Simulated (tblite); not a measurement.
Frequency calculation of C₃H₁₃BF₂Si₃

C₃H₁₃BF₂Si₃, computed with GFN2-xTB harmonic vibrations, gas phase (tblite 0.8.0).

It belongs to a series of runs on one base structure; here: H on C replaced by BF2.

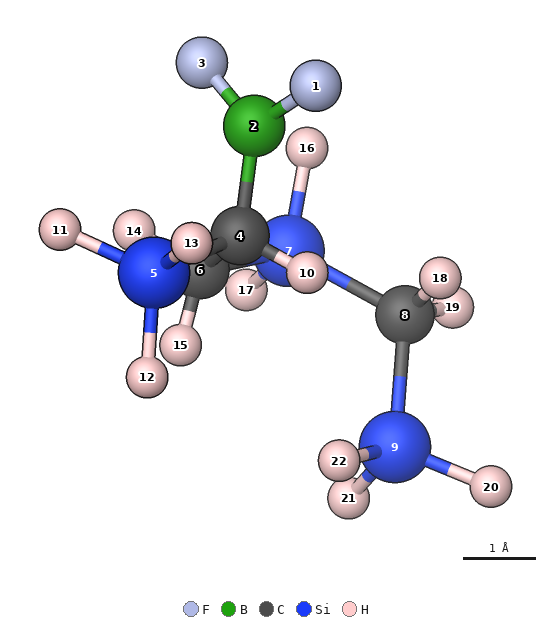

**Figure 1.** The structure as given in the input (ball-and-stick view, seen at a tilt; atoms are numbered from 1 in the order of the input). Bond lengths as drawn: B–C 1.55 Å, B–F 1.32 to 1.33 Å, C–C 1.54 Å, C–H 1.09 Å, C–Si 1.90 to 1.93 Å and H–Si 1.46 to 1.47 Å.

The input
```
{"job": {"kind": "ir", "xc": "GFN2-xTB", "basis": "xTB"}, "charge": 0, "multiplicity": 1}
F     -3.097000    -1.086908    -0.749147
B     -2.366728    -0.671719     0.277425
F     -2.778281    -1.159355     1.438035
C     -1.225985     0.367852     0.136218
Si    -2.039099     2.113647     0.139320
C     -0.163017     0.294863     1.241996
Si     0.853400    -1.312269     1.156469
C      1.656766    -1.460661    -0.561012
Si     2.705947     0.018869    -1.128047
H     -0.745595     0.269763    -0.841354
H     -2.661027     2.358564     1.441208
H     -0.943527     3.060855    -0.082232
H     -3.032876     2.218868    -0.928587
H     -0.655270     0.361435     2.212665
H      0.504272     1.156644     1.171232
H     -0.023813    -2.467769     1.391260
H      1.886212    -1.260345     2.200694
H      0.879248    -1.646468    -1.303517
H      2.286666    -2.350130    -0.565001
H      3.307313    -0.282644    -2.431753
H      3.766926     0.277216    -0.152432
H      1.875054     1.219078    -1.272525
```

The first line tells a small driver script what to run in tblite; the rest is the geometry in Å.

Machine: 1 CPU thread, shared host.

Run as:
```bash
OMP_NUM_THREADS=1 python <driver script> task.json out
```

Log
```
mode    cm-1     km/mol
  1      21.1      0.56
  2      36.4      0.32
  3      48.5      0.04
  4      75.8      0.37
  5      82.6      0.70
  6     114.0      0.50
  7     126.5      0.31
  8     134.4      0.78
  9     156.0      0.03
 10     191.7      0.64
 11     214.7      3.27
 12     268.9      1.94
 13     378.1     27.77
 14     452.5      5.91
 15     454.5     35.31
 16     496.0     17.85
 17     513.4     11.07
 18     516.6     48.02
 19     533.9     24.22
 20     559.7     27.88
 21     569.9     13.23
 22     637.9     43.05
 23     689.9     94.46
 24     701.8     17.30
 25     717.4    175.23
 26     747.8     48.34
 27     765.2    336.37
 28     768.7    328.37
 29     773.4    134.47
 30     780.5    221.60
 31     786.9    454.17
 32     794.0     65.26
 33     802.8    259.46
 34     809.8    401.06
 35     835.0     90.70
 36     847.9     38.39
 37    1018.1      3.92
 38    1043.2     52.90
 39    1091.1     53.91
 40    1113.4     29.77
 41    1136.9    101.42
 42    1214.3    166.34
 43    1245.2    264.63
 44    1267.0    185.38
 45    1327.0    202.07
 46    1460.0      0.51
 47    1480.1      3.83
 48    2207.8    324.06
 49    2219.7    170.83
 50    2227.7    477.13
 51    2237.2    284.86
 52    2256.8    326.20
 53    2260.3    269.81
 54    2276.8    306.71
 55    2283.7    292.98
 56    2937.0     24.31
 57    2953.3     56.28
 58    2965.7     42.91
 59    2983.5     18.13
 60    2989.5     36.76
```

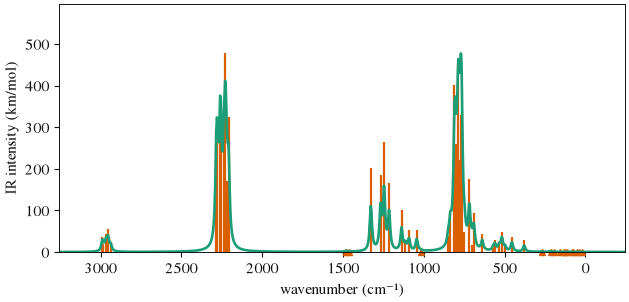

**Figure 2.** Harmonic infrared spectrum, unscaled: sticks (degenerate modes added up, dark ones marked on the axis) with a Lorentzian envelope of 16 cm⁻¹ full width, scaled to the tallest stick. 60 modes from 21 to 2990 cm⁻¹, none imaginary. The strongest line is at 2228 cm⁻¹ (477 km/mol).

Key numbers

```tsv
quantity	value
outcome	converged
total energy	−789.9318 eV
zero-point energy	90.9200 kcal/mol
wall time	2.1 s
peak memory	0.18 GiB
```

Hardware: one thread of Arm Neoverse N1. The machine was shared with other jobs.
